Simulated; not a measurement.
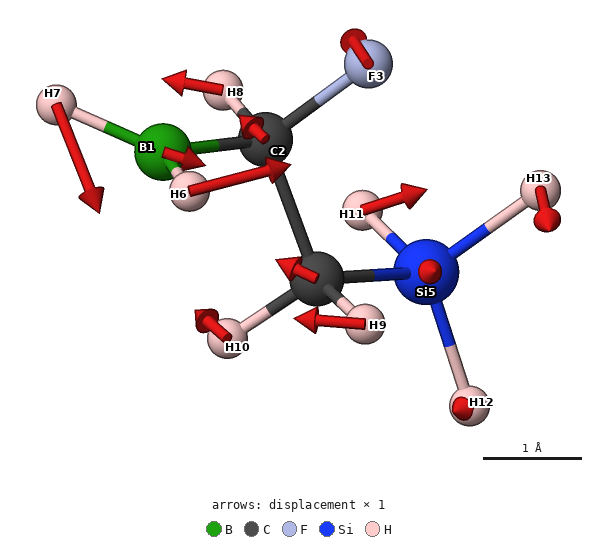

A relaxation of C2H8BFSi (coarse preliminary run). The starting structure is drawn; red arrows show the displacements, at their true length. The two geometries are superimposed by the best rigid fit.

The picture is a ball-and-stick view, seen from a free direction.

The start comes from a force field.

All numbers below come from an electronic-structure code, RKS PBE-D4/def2-SVP. (force threshold 0.03 eV/Å; at most 200 steps)

Atoms of which element are displaced furthest, and by how much?

Answer. Hydrogen: up to 1.27 Å, against 0.90 Å for fluorine.

What happened in the run?

Answer. After 17 accepted moves (19 points after the start) the energy has fallen by 57.1 kJ/mol. Largest force component: 2.7 eV/Å at the start, 0.029 eV/Å at the end. The line search rejected the trial steps at points 10, 16 of the run, counted from 0. An H atom moves most after the best rigid fit: 1.27 Å. By element the largest moves are H 1.27 Å, F 0.90 Å, C 0.49 Å, B 0.47 Å, Si 0.33 Å. Some distances before and after: B–C 2.588 → 2.100 Å, C–Si 1.810 → 1.914 Å, H–Si 1.436 → 1.501 Å, B–H 1.158 → 1.214 Å. Bond angles that change, for instance: B–C–C 110.7° → 85.3°, B–C–H 112.1° → 121.7°, B–C–F 108.8° → 117.3°. Among other motions, groups turn about C–C by about 45°.

The run behind this (13 atoms in its input) took 45 s of wall time on 4 threads (processor not recorded). The program was a development build.
